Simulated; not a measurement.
## The puckered SnS monolayer under a gate

How does the puckered SnS monolayer take up charge from its gate?

Main program and level: unnamed code; plane-wave DFT, PBE-D3(BJ), built-in PAW.

## Step 1: The structure

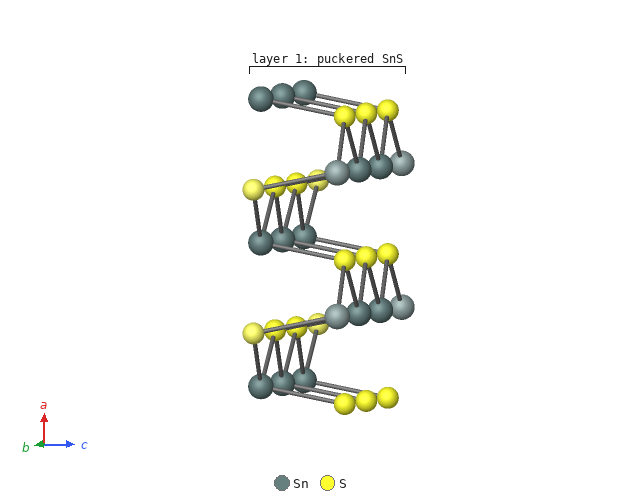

The cell as given, from the side, with the c axis across the page (tin teal, sulfur yellow). 2×2×1 cells are drawn. Some periodic images of atoms are drawn too.

The cell holds 4 atoms: 2 Sn and 2 S. Its edges and angles: a = 4.300 Å, b = 4.080 Å, c = 36.238 Å, α = 90.0°, β = 90.0°, γ = 90.0°. Vacuum lies along c.

## Step 2: Relaxation

The starting cell is a guess, so the in-plane lattice and the atoms are relaxed first, with the slab cut off from its images along the normal.

The input, input.yaml:

```yaml
crystal:
  lattice:
    - [4.3, 0.0, 0.0]
    - [0.0, 4.08, 0.0]
    - [0.0, 0.0, 36.2376000003]
  atoms:
    - { symbol: Sn, position: [0.06, 0.0, 0.4636068614] }
    - { symbol: S, position: [0.44, 0.5, 0.466366426] }
    - { symbol: S, position: [0.94, 0.0, 0.533633574] }
    - { symbol: Sn, position: [0.56, 0.5, 0.5363931386] }
  periodic: [true, true, false]
kpoints:
  mp_grid: { grid: [8, 8, 1] }
hamiltonian:
  xc: pbe
  dispersion: d3bj
scf:
  occupations: { method: fermi_dirac, width: 0.05 }
  convergence: { dr2_threshold: 1.0e-09 }
relax:
  f_tol: 0.004
  max_steps: 90
  cell: {}
output:
  write_potential: true
  write_density: true
  volumetric_format: npy
```

Command:

```sh
> dft run input.yaml --threads 4 --pin off --max-ram 8192MiB --backend cpu --events-out ev --progress --plain --runs-dir out
```

Numbers of over 12 decimals in the logs are rounded to 6 here.

The log of the run:

```text
Warning: relax.cell: scf.convergence.dr2_threshold = 1e-9 eV is looser than the 2.50455619898e-10 eV advised for a relaxation that steers and ends on the stress (1e-10 eV for each atom of the cell: 4, times the square of relax.cell.stress_2d_tol = 0.05 N/m over 12.6 Å (the atoms' height at the walk's start and 5 Å past either face), 3.956e-2 GPa, over a crystal's default 0.05). What an SCF threshold leaves in a stress goes as its square root, and in the free energy as the threshold itself, and one threshold admits the most on a small cell: [figures from the program's tests cut] Set scf.convergence.dr2_threshold to 2.50455619898e-10 eV or tighter. [rest of the remark cut]
Engine: dft, aarch64-unknown-linux-gnu
Pseudopotentials: kind: paw
Pseudopotential: Sn, paw, valence charge 14, recommended cutoff 420 eV (normal), Sn.paw
Pseudopotential: S, paw, valence charge 6, recommended cutoff 420 eV (normal), S.paw
Functional definition: PBE
  parameter kappa = 0.804
  parameter beta = 0.066725
  exchange = pbe_x(kappa = kappa, mu = beta*pi^2/3)
  correlation = pbe_c(beta = beta)
Crystal: 4 atoms, lattice volume = 635.752 Å³
Basis set: ecut = 420 eV, 12427 PW (Γ), exchange–correlation on 60×60×486 points (8 copies of the dense FFT grid, shifted against one another)
Bands: 24, of which v1, the nominal top of the filled ones, is band 20 counted from 1 (19 counted from 0)
Symmetry: 4 space group operations
Space group: Pmn21 (ITA 31), of the structure as read, at distance tolerance 8.6e-5 Å
k-points: 25 of 64 (time reversal used)
Non-local potential: Sn, projectors of the file, l = 0: 2, l = 1: 2, l = 2: 2, l = 3: 2
Non-local potential: S, projectors of the file, l = 0: 2, l = 1: 2, l = 2: 2
PAW form: soft (Blöchl's): semilocal exchange-correlation on the pseudo side does not see the compensation charge
PAW one-centre angular grid: Sn, 590 points (default); XC on 64 Gauss nodes
PAW one-centre angular grid: S, 110 points (default); XC on 64 Gauss nodes
Initial density: superposition of atomic densities (neutral atoms: chi_scale 0, normalization atom), corrected by the library's trained network
Initial wavefunctions: pseudopotential atomic-orbital guess
Functional: x = pbe(κ = 0.804, μ = 0.219515), c = pbe(β = 0.066725)
SCF iter   1: F=—  HF=-13854.916623 eV  |F-HF|=—  |Δ(HF+E_count)|=         —  Δρ=8.77e-4  dr2=8.78e-3  ethr=1.77e-3  ⟨swp⟩=12.1  Hψ=4243  notcnv=0
preconditioner: auto → Resta (q_TF=auto, 1.721 Å⁻¹)  ε∞=1.6  [insulator: Δε(μ)=1.509 eV  Ē_g=8.278 eV  σ=0.050 eV  W_gap=1.00  n_scr=58 (ndim 8)  ℏωp=6.6 eV  f_vac=0.801  D(μ)=0.00/eV (n_scr^D=0)  ε∞_Penn≈1.6  vacuum switching on, ρ_ref=5.0e-3 e/Å³]
SCF iter   2: F=—  HF=-13854.913922 eV  |F-HF|=—  |Δ(HF+E_count)|=   2.70e-3  Δρ=4.25e-4  dr2=1.64e-3  ethr=2.19e-5  ⟨swp⟩=3.0  Hψ=1473  notcnv=0
SCF iter   3: F=—  HF=-13854.913884 eV  |F-HF|=—  |Δ(HF+E_count)|=   3.74e-5  Δρ=1.83e-4  dr2=2.74e-4  ethr=4.09e-6  ⟨swp⟩=3.6  Hψ=1325  notcnv=0
SCF iter   4: F=—  HF=-13854.914036 eV  |F-HF|=—  |Δ(HF+E_count)|=   1.51e-4  Δρ=4.85e-5  dr2=2.23e-5  ethr=6.86e-7  ⟨swp⟩=2.9  Hψ=1272  notcnv=0
SCF iter   5: F=—  HF=-13854.914117 eV  |F-HF|=—  |Δ(HF+E_count)|=   8.12e-5  Δρ=1.86e-5  dr2=3.27e-6  ethr=5.58e-8  ⟨swp⟩=2.8  Hψ=1235  notcnv=0
SCF iter   6: F=—  HF=-13854.914204 eV  |F-HF|=—  |Δ(HF+E_count)|=   8.70e-5  Δρ=6.90e-6  dr2=4.45e-7  ethr=8.17e-9  ⟨swp⟩=3.6  Hψ=1304  notcnv=0
SCF iter   7: F=—  HF=-13854.914204 eV  |F-HF|=—  |Δ(HF+E_count)|=   3.45e-8  Δρ=1.55e-6  dr2=1.77e-8  ethr=1.11e-9  ⟨swp⟩=3.5  Hψ=1309  notcnv=0
SCF iter   8: F=-13854.914204 eV  HF=-13854.914204 eV  |F-HF|=2.67e-9  |Δ(HF+E_count)|=   2.71e-8  Δρ=3.10e-7  dr2=5.89e-10  ethr=2.50e-12  ⟨swp⟩=10.0  Hψ=5544  notcnv=0
SCF 1 converged in 8 iterations: F = -13854.914204 eV  dr2 = 5.89e-10
  greatest PAW one-centre occupation: 0.992 electrons in one spin orbital (limit 2), on the Sn atom at site 3 (counted from 0), in its partial waves of l = 2
relax step   1: F+E_penalty+E_count = -13854.91420396 eV  Δ(F+E_penalty+E_count) = +0.000e0 eV  max|allowed force component| = 6.266e-1 eV/Å  Δτ_max = 0.0000 Å  P = +1.928 N/m  Ω = 635.752 Å³  fix = [c, alpha, beta]  reactions: c +0.000 N/m  (8 SCF iters, accepted)
Crystal: 4 atoms, lattice volume = 637.367 Å³
Basis set: ecut = 420 eV, 12435 PW (Γ), exchange–correlation on 60×60×486 points (8 copies of the dense FFT grid, shifted against one another)
Initial density: handed on by an earlier stage of this run
Initial wavefunctions: those handed on with the density
iter 1 solved again at ethr=4.48e-4 eV; its pass at ethr=3.10e-3 eV (dr2=1.79e-1 eV) is discarded
SCF iter   1: F=—  HF=-13855.106147 eV  |F-HF|=—  |Δ(HF+E_count)|=         —  Δρ=4.11e-3  dr2=1.80e-1  ethr=4.48e-4  ⟨swp⟩=2.0  Hψ=5138  notcnv=0
preconditioner: auto → Resta (q_TF=auto, 1.720 Å⁻¹)  ε∞=1.7  [insulator: Δε(μ)=1.653 eV  Ē_g=7.947 eV  σ=0.050 eV  W_gap=1.00  n_scr=58 (ndim 8)  ℏωp=6.6 eV  f_vac=0.794  D(μ)=0.00/eV (n_scr^D=0)  ε∞_Penn≈1.7  vacuum switching on, ρ_ref=4.6e-3 e/Å³]
SCF iter   2: F=—  HF=-13855.069730 eV  |F-HF|=—  |Δ(HF+E_count)|=   3.64e-2  Δρ=2.46e-3  dr2=3.41e-2  ethr=4.48e-4  ⟨swp⟩=4.3  Hψ=1464  notcnv=0
SCF iter   3: F=—  HF=-13855.066487 eV  |F-HF|=—  |Δ(HF+E_count)|=   3.24e-3  Δρ=1.02e-3  dr2=6.91e-3  ethr=8.53e-5  ⟨swp⟩=3.6  Hψ=1256  notcnv=0
SCF iter   4: F=—  HF=-13855.066099 eV  |F-HF|=—  |Δ(HF+E_count)|=   3.88e-4  Δρ=1.74e-4  dr2=1.59e-4  ethr=1.73e-5  ⟨swp⟩=2.6  Hψ=894  notcnv=0
SCF iter   5: F=—  HF=-13855.066175 eV  |F-HF|=—  |Δ(HF+E_count)|=   7.59e-5  Δρ=4.59e-5  dr2=1.14e-5  ethr=3.97e-7  ⟨swp⟩=2.9  Hψ=1226  notcnv=0
SCF iter   6: F=—  HF=-13855.066277 eV  |F-HF|=—  |Δ(HF+E_count)|=   1.02e-4  Δρ=1.14e-5  dr2=7.30e-7  ethr=2.86e-8  ⟨swp⟩=3.6  Hψ=1345  notcnv=0
SCF iter   7: F=—  HF=-13855.066365 eV  |F-HF|=—  |Δ(HF+E_count)|=   8.83e-5  Δρ=2.54e-6  dr2=5.04e-8  ethr=1.83e-9  ⟨swp⟩=3.2  Hψ=1211  notcnv=0
SCF iter   8: F=—  HF=-13855.066365 eV  |F-HF|=—  |Δ(HF+E_count)|=   1.19e-8  Δρ=1.10e-6  dr2=1.41e-8  ethr=1.26e-10  ⟨swp⟩=2.6  Hψ=1195  notcnv=0
SCF iter   9: F=-13855.066365 eV  HF=-13855.066365 eV  |F-HF|=3.64e-11  |Δ(HF+E_count)|=  7.09e-10  Δρ=2.28e-7  dr2=4.30e-10  ethr=2.50e-12  ⟨swp⟩=10.6  Hψ=5597  notcnv=0
SCF 2 converged in 9 iterations: F = -13855.066365 eV  dr2 = 4.30e-10
  greatest PAW one-centre occupation: 0.992 electrons in one spin orbital (limit 2), on the Sn atom at site 0 (counted from 0), in its partial waves of l = 2
[...]
SCF iter   1: F=—  HF=-13855.084691 eV  |F-HF|=—  |Δ(HF+E_count)|=         —  Δρ=6.60e-4  dr2=5.26e-3  ethr=1.30e-5  ⟨swp⟩=3.0  Hψ=4351  notcnv=0
preconditioner: auto → Resta (q_TF=auto, 1.720 Å⁻¹)  ε∞=1.7  [insulator: Δε(μ)=1.657 eV  Ē_g=7.955 eV  σ=0.050 eV  W_gap=1.00  n_scr=58 (ndim 8)  ℏωp=6.6 eV  f_vac=0.799  D(μ)=0.00/eV (n_scr^D=0)  ε∞_Penn≈1.7  vacuum switching on, ρ_ref=4.6e-3 e/Å³]
SCF iter   2: F=—  HF=-13855.083416 eV  |F-HF|=—  |Δ(HF+E_count)|=   1.27e-3  Δρ=3.79e-4  dr2=8.44e-4  ethr=1.30e-5  ⟨swp⟩=3.4  Hψ=1183  notcnv=0
SCF iter   3: F=—  HF=-13855.083296 eV  |F-HF|=—  |Δ(HF+E_count)|=   1.21e-4  Δρ=1.56e-4  dr2=1.83e-4  ethr=2.11e-6  ⟨swp⟩=3.0  Hψ=943  notcnv=0
SCF iter   4: F=—  HF=-13855.083281 eV  |F-HF|=—  |Δ(HF+E_count)|=   1.48e-5  Δρ=3.54e-5  dr2=9.41e-6  ethr=4.57e-7  ⟨swp⟩=2.9  Hψ=927  notcnv=0
SCF iter   5: F=—  HF=-13855.083321 eV  |F-HF|=—  |Δ(HF+E_count)|=   3.99e-5  Δρ=9.61e-6  dr2=6.77e-7  ethr=2.35e-8  ⟨swp⟩=3.3  Hψ=1252  notcnv=0
SCF iter   6: F=—  HF=-13855.083408 eV  |F-HF|=—  |Δ(HF+E_count)|=   8.70e-5  Δρ=2.54e-6  dr2=4.63e-8  ethr=1.69e-9  ⟨swp⟩=3.4  Hψ=1238  notcnv=0
SCF iter   7: F=—  HF=-13855.083408 eV  |F-HF|=—  |Δ(HF+E_count)|=   8.11e-9  Δρ=5.68e-7  dr2=1.57e-9  ethr=1.16e-10  ⟨swp⟩=3.3  Hψ=1277  notcnv=0
SCF iter   8: F=-13855.083408 eV  HF=-13855.083408 eV  |F-HF|=1.82e-12  |Δ(HF+E_count)|=   1.96e-9  Δρ=1.38e-7  dr2=1.19e-10  ethr=2.50e-12  ⟨swp⟩=11.5  Hψ=4739  notcnv=0
SCF 3 converged in 8 iterations: F = -13855.083408 eV  dr2 = 1.19e-10
relax step   3: F+E_penalty+E_count = -13855.08340793 eV  Δ(F+E_penalty+E_count) = -1.704e-2 eV  max|allowed force component| = 7.100e-2 eV/Å  Δτ_max = 0.0336 Å  P = +0.047 N/m  Ω = 638.076 Å³  energy of the carried Pulay correction = -7.149e-5 eV  fix = [c, alpha, beta]  reactions: c +0.000 N/m  (8 SCF iters, accepted)
[...]
relax step   4: F+E_penalty+E_count = -13855.08525641 eV  Δ(F+E_penalty+E_count) = -1.848e-3 eV  max|allowed force component| = 4.275e-2 eV/Å  Δτ_max = 0.0147 Å  P = -0.102 N/m  Ω = 643.962 Å³  energy of the carried Pulay correction = -2.514e-4 eV  fix = [c, alpha, beta]  reactions: c +0.000 N/m  (7 SCF iters, accepted)
[...]
relax step   5: F+E_penalty+E_count = -13855.08603059 eV  Δ(F+E_penalty+E_count) = -7.742e-4 eV  max|allowed force component| = 6.530e-3 eV/Å  Δτ_max = 0.0108 Å  P = -0.055 N/m  Ω = 644.511 Å³  energy of the carried Pulay correction = -2.681e-4 eV  fix = [c, alpha, beta]  reactions: c +0.000 N/m  (7 SCF iters, accepted)
[...]
relax step   6: F+E_penalty+E_count = -13855.08631376 eV  Δ(F+E_penalty+E_count) = -2.832e-4 eV  max|allowed force component| = 7.665e-3 eV/Å  Δτ_max = 0.0040 Å  P = +0.038 N/m  Ω = 642.985 Å³  energy of the carried Pulay correction = -2.217e-4 eV  fix = [c, alpha, beta]  reactions: c +0.000 N/m  (7 SCF iters, accepted)
[...]
relax step   7: F+E_penalty+E_count = -13855.08637644 eV  Δ(F+E_penalty+E_count) = -6.268e-5 eV  max|allowed force component| = 1.663e-3 eV/Å  Δτ_max = 0.0018 Å  P = -0.007 N/m  Ω = 643.759 Å³  energy of the carried Pulay correction = -2.452e-4 eV  fix = [c, alpha, beta]  reactions: c +0.000 N/m  (6 SCF iters, accepted)
Initial wavefunctions: pseudopotential atomic-orbital guess (no wavefunctions were taken with the density)
iter 1 solved again at ethr=8.60e-7 eV; its pass at ethr=3.10e-3 eV (dr2=3.44e-4 eV) is discarded
SCF iter   1: F=—  HF=-13855.086536 eV  |F-HF|=—  |Δ(HF+E_count)|=         —  Δρ=7.26e-6  dr2=6.16e-8  ethr=8.60e-7  ⟨swp⟩=5.0  Hψ=5976  notcnv=0
eigensolver tolerance schedule: the retry pair's looser diagonalisation over-reported the residual by 5582.73 of it (diagonalisation noise at an unbounded share of the residual, at the tolerance the schedule requests for it); recorded, not acted on — ethr = c·dr2/N_el stays at c = 1.0e-1
SCF iter   2: F=—  HF=-13855.086600 eV  |F-HF|=—  |Δ(HF+E_count)|=   6.31e-5  Δρ=3.40e-6  dr2=2.46e-8  ethr=1.54e-10  ⟨swp⟩=5.2  Hψ=2304  notcnv=0
SCF iter   3: F=—  HF=-13855.086601 eV  |F-HF|=—  |Δ(HF+E_count)|=   9.76e-7  Δρ=1.84e-6  dr2=3.81e-9  ethr=6.14e-11  ⟨swp⟩=2.8  Hψ=1192  notcnv=0
SCF iter   4: F=—  HF=-13855.086601 eV  |F-HF|=—  |Δ(HF+E_count)|=   7.37e-7  Δρ=4.14e-7  dr2=1.21e-9  ethr=2.50e-12  ⟨swp⟩=15.9  Hψ=5485  notcnv=0
SCF iter   5: F=-13855.086601 eV  HF=-13855.086601 eV  |F-HF|=3.25e-9  |Δ(HF+E_count)|=   5.67e-8  Δρ=1.06e-7  dr2=7.89e-11  ethr=2.50e-12  ⟨swp⟩=10.0  Hψ=3901  notcnv=0
SCF 8 converged in 5 iterations: F = -13855.086601 eV  dr2 = 7.89e-11
relax step   8: F+E_penalty+E_count = -13855.08660132 eV  Δ(F+E_penalty+E_count) = -2.249e-4 eV  max|allowed force component| = 1.780e-3 eV/Å  Δτ_max = 0.0000 Å  P = -0.008 N/m  Ω = 643.759 Å³  fix = [c, alpha, beta]  reactions: c +0.000 N/m  stress off target by 1.89e-2 N/m on what of the cell is left free  SCF on the basis re-selected at this cell (its energy is not comparable with the rows above)  (5 SCF iters)
basis re-selected at this cell: Δ(F+E_penalty+E_count) = -2.249e-4 eV, ΔP = -0.002 N/m vs the last step (what re-selecting the basis moved, of the pressure what is left beyond the Pulay correction that the steps carried, after the strain that the cell walked since its last selection, with what the two solves' SCF thresholds leave and, on support functions, any second-order correction that the steps lacked; it is no m [...]
SCF converged after 5 iterations
Free energy (F): -13855.086601 eV
Harris-Foulkes:  -13855.086601 eV  (|F-HF|=3.25e-9)
Internal energy: -13855.086601 eV  (E = F + TS)
E sigma→0 (E₀):  -13855.086601 eV
Fermi energy:    -3.887334 eV
--- Per-component energies (eV) ---
  E_band       = -702.821703
  E_kinetic    = 581.939023
  E_local      = -62511.848525  (includes V_loc(G=0)·N_el)
  E_nonlocal   = -8.445038
  E_hartree    = 31156.196865
  E_xc         = -959.226131
  E_vxc        = -365.851085  (∫ρ·V_xc dr)
  E_paw        = -9467.455518  (= ΣΔE_a)
  E_vpaw       = -711.010962  (= ΣTr[D̂ρ^β])
  E_aug_tail   = 0.000002  (compensation charges beyond the density's cutoff)
  E_ewald      = 27354.650044
  E_disp       = -0.897323  (pairwise vdW)
  E_smearing   = -0.000000  (= −TS)
  E_closure    = 0.000000  (closes the sum)
  Σ components = -13855.086601   (vs F -13855.086601, Δ=0.00e0)
--- Forces (eV/Å), atoms counted from 1 ---
  atom   1  Sn    -0.00040494    -0.00000000     0.00178021
  atom   2  S      0.00040517     0.00000000     0.00054835
  atom   3  S      0.00040517     0.00000000    -0.00054835
  atom   4  Sn    -0.00040494    -0.00000000    -0.00178021
  max |Σ_I F_I| component: 4.67e-7 eV/Å
--- 2D stress c σ (N/m, compression-positive) ---
        0.002181      -0.000000       0.000000
       -0.000000      -0.018885      -0.000000
        0.000000       0.000000       0.000000
  P = ½ c Tr σ = -0.0084 N/m
--- Band table (eV; the first three rows and the last of 25) ---
  k-point 0: bands = [... 16 lower, -7.5529, -6.2674, -6.1782, -4.7327, -2.9408, -1.3997, -0.9969, -0.7252]
  k-point 1: bands = [... 16 lower, -7.4311, -6.2478, -5.9443, -4.8294, -2.8045, -1.2471, -1.0838, -0.9434]
  k-point 2: bands = [... 16 lower, -7.1114, -6.1993, -5.4888, -5.1074, -2.4111, -2.3288, -1.2974, -1.0365]
  k-point 24: bands = [... 16 lower, -7.7726, -7.7726, -5.9849, -5.9849, -1.1740, -1.1740, -0.3798, -0.3798]
  the weakly bound empty levels are not read free of the cell's end (no_gap_told)
--- Relaxed structure (7 steps of the walk, 7 accepted, 1 SCFs on fresh bases) ---
  F+E_penalty+E_count = -13855.08660132 eV   max|allowed force component| = 1.780e-3 eV/Å   (the final SCF, on the basis selected at the relaxed cell)
  cell:  # Å, volume = 643.7588 Å³
    - [4.380291, 0.0, 0.0]
    - [0.0, 4.055653, 0.0]
    - [0.0, 0.0, 36.2376000003]
  atoms:
    - { symbol: Sn, position: [0.049185, 0, 0.459323] }
    - { symbol: S, position: [0.450815, 0.500000, 0.470049] }
    - { symbol: S, position: [0.950815, 0, 0.529951] }
    - { symbol: Sn, position: [0.549185, 0.500000, 0.540677] }
```

The job ended after 84 s (4 threads of Arm Neoverse V1, shared host; peak memory 0.99 GiB).

The steps of the relaxation:

| step | energy less that of the first step (eV) | largest force component (eV/Å) | volume (Å³) |
| --- | --- | --- | --- |
| 1 | 0.0000 | 0.6266 | 635.75 |
| 2 | -0.1522 | 0.2812 | 637.37 |
| 3 | -0.1692 | 0.0710 | 638.08 |
| 4 | -0.1711 | 0.0427 | 643.96 |
| 5 | -0.1718 | 0.0065 | 644.51 |
| 6 | -0.1721 | 0.0077 | 642.99 |
| 7 | -0.1722 | 0.0017 | 643.76 |
| 8* | -0.1724 | 0.0018 | 643.76 |

Relaxation steps marked * repeat the geometry before them on a plane-wave basis chosen anew for their cell, so energy and pressure can jump there.

The run keeps the 4 symmetry operations that it works with, so distortions that break them were not tested.

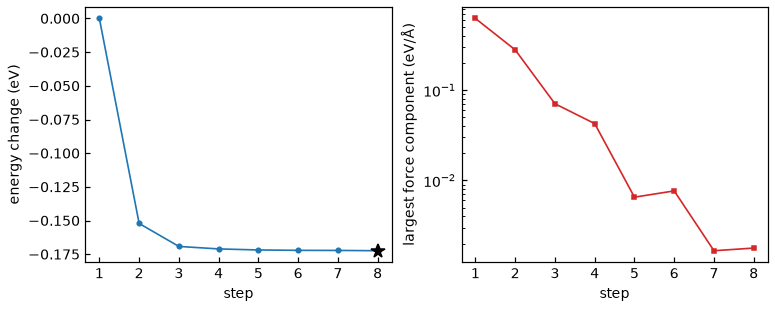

Energy and largest force along the relaxation. Stars mark steps on a basis chosen anew.

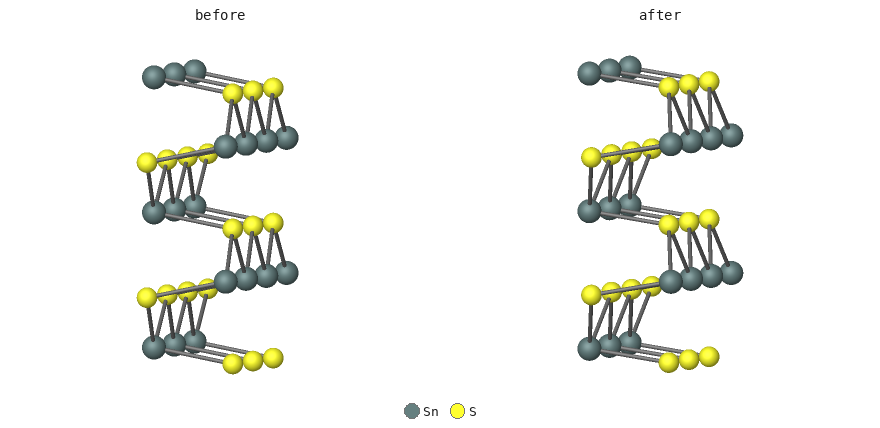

Before and after, at one scale.

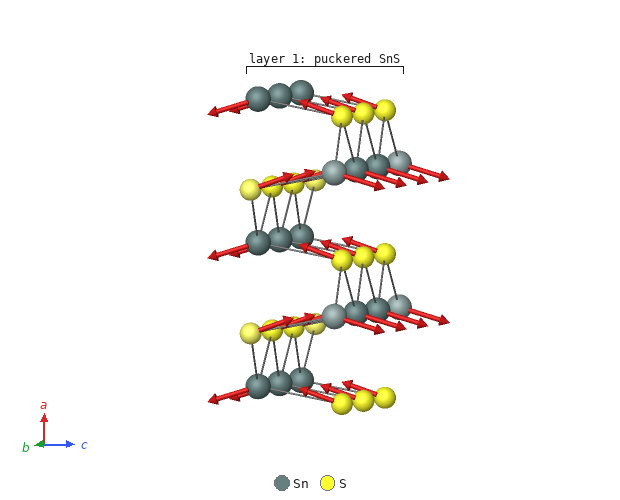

Displacements in the relaxation, exaggerated, measured against the changing cell; the longest in the cell stands for 0.16 Å. 2×2×1 cells are drawn. Some periodic images of atoms are drawn too.

| cell as run | before | after | change |
| --- | --- | --- | --- |
| a (Å) | 4.300 | 4.380 | +1.9 % |
| b (Å) | 4.080 | 4.056 | -0.6 % |

The atoms that moved most (Å, along periodic axes as changes of fractional coordinates times the final cell, across vacuum about the mean position):

| atom | dx | dy | dz | length |
| --- | --- | --- | --- | --- |
| Sn1 | -0.047 | 0.000 | -0.155 | 0.162 |
| Sn4 | -0.047 | 0.000 | 0.155 | 0.162 |
| S2 | 0.047 | 0.000 | 0.133 | 0.142 |
| S3 | 0.047 | 0.000 | -0.133 | 0.142 |

Final coordinates:

```xyz
4
Lattice="4.3803 0.0000 0.0000 0.0000 4.0557 0.0000 0.0000 0.0000 36.2376" Properties=species:S:1:pos:R:3
Sn    0.2154    0.0000   16.6448
S     1.9747    2.0278   17.0335
S     4.1648    0.0000   19.2041
Sn    2.4056    2.0278   19.5928
```

The lattice constant a goes from 4.300 to 4.380 Å.

[end of part 1 of 4]

[Logs are printed without paths, hosts, clocks, repeated set-up lines and the standing remarks that a program may print on its own settings, such as how far it seeks lower states.]

[Hosts, paths, dates, database ids (printed as entryN), source tags and the programs' standing remarks are cut or masked in the printed files.]

[Maps of the electrostatic potential energy from the program leave out the sawtooth potential of an applied field or a dipole correction, so their vacuum need not be flat; planar profiles and work functions include it.]
